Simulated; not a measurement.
# Single-point calculation, with input and output: Ni$_{3}$Pt$_{2}$

Ni$_{3}$Pt$_{2}$ (C2/m, 5 atoms in the cell), set up with DFT, revPBE, plane waves, PAW.

The structure was made by a generator, so it may or may not be a known phase.

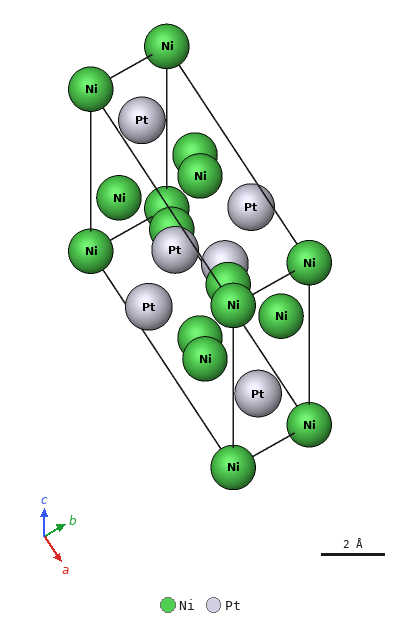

**Figure 1.** The input geometry (spheres-only view of the cell 2 times as large as that of the calculation, set on its symmetry axes, seen at an oblique angle). An atom can appear more than once, as a periodic image.

**Input**
```yaml
crystal:
  lattice:
    - [4.1250689265, -1.8711710345, 0.0054917873]
    - [4.1250689265, 1.8711710345, 0.0054917873]
    - [-4.0759938819, 0.0, 4.1955431688]
  atoms:
    - { symbol: Ni, position: [0.0, 0.0, 0.0], spin: 0.83 }
    - { symbol: Ni, position: [0.1981312822, 0.1981312822, 0.5942833319], spin: 0.82 }
    - { symbol: Ni, position: [0.8018687178, 0.8018687178, 0.4057166681], spin: 0.82 }
    - { symbol: Pt, position: [0.5923482193, 0.5923482193, 0.7987983317], spin: 0.4 }
    - { symbol: Pt, position: [0.4076517807, 0.4076517807, 0.2012016683], spin: 0.4 }
kpoints:
  mp_grid: { grid: [12, 12, 10] }
hamiltonian:
  xc: revpbe
scf:
  occupations: { method: gaussian, width: 0.1 }
  algorithm: direct_min
output:
  forces: true
  eigenvalues: true
  stress: true
magnetization:
  spin_polarized: true
```

Run as:
```bash
dft run input.yaml --threads 4 --pin off --max-ram 8192MiB --backend cpu --events-out ev --progress --plain --runs-dir out
```

**Log**
```
Engine: dft, aarch64-unknown-linux-gnu
Pseudopotentials: kind: paw
Pseudopotential: Ni, paw, valence charge 18, recommended cutoff 420 eV (normal), Ni.paw
Pseudopotential: Pt, paw, valence charge 18, recommended cutoff 420 eV (normal), Pt.paw
Functional definition: revPBE
  parameter kappa = 1.245
  parameter beta = 0.06672455060314922
  exchange = pbe_x(kappa = kappa, mu = beta*pi^2/3)
  correlation = pbe_c(beta = beta)
Error: memory limit exceeded: the `scf loop` phase needs 10.29 GiB against the run's memory maximum of 8.00 GiB; largest carriers: free-energy minimisation 8.50 GiB, wavefunctions 0.84 GiB, unmodelled-tail allowance 0.36 GiB, open shells' solve in a pass 0.21 GiB, open shells' way back 0.14 GiB; wavefunction blocks cannot be spilled: direct minimisation (scf.algorithm: direct_min) keeps further sets of wavefunction blocks in memory
with nothing else changed it takes a maximum of at least 10.29 GiB, with nothing to spare, and 11.32 GiB leaves up to a tenth: --max-ram 11.32GiB where that set the maximum, else more of the term that did, and with no share typed, where 11.32 GiB is over 0.88 of the host's memory or its container's limit, a share of 0.88 or more that holds the maximum too (--max-ram-frac F), where one does; The budget is ten elevenths of this run's memory maximum, which was set by `override`, `--max-ram`. Only more of that lifts it, as far as the next of its terms, where there is one: `probe`, the memory found free on the host or within its container's limit (plus what this process already holds); `hard-limit-fraction`, `--max-ram-frac`'s share of the host's memory or its container's limit, at most the whole. Or run on fewer --threads (every phase holds memory for each worker), or reduce the deck (k-points, bands, cutoff, basis.xc_grid; a resume cannot: its deck is fixed); --dry-run prints the memory plan (there is none under scf.eigensolver.kind: dense, nor of a phonons: deck that is refused for the q-mesh of its integrals; under relax.cell it leaves out what runs after the relaxation; the manual's page Python interface lists what else it leaves out, under The engine at run.memory_plan())
```

**What the run reported**

```json
{"quantity": "outcome", "value": "refused by the program"}
{"quantity": "space group (tolerance 0.01 Å)", "value": "C2/m (12)"}
{"quantity": "hardware", "value": "4 threads of Arm Neoverse V1, 24 GiB of memory available, shared host"}
```

**Diagnosis**

Settings chosen away from the usual ones: scf.algorithm set to direct_min; hamiltonian.xc set to revpbe (from pbe); basis.ecutwfc removed. The program refused the input: “memory limit exceeded: the `scf loop` phase needs 10.29 GiB against the run's memory maximum of 8.00 GiB; largest carriers: free-energy minimisation 8.50 GiB, wavefunctions 0.84 GiB, unmodelled-tail allowance 0.36 GiB, open shells' solve in a pass 0.21 GiB, open shells' way back 0.14 GiB …”
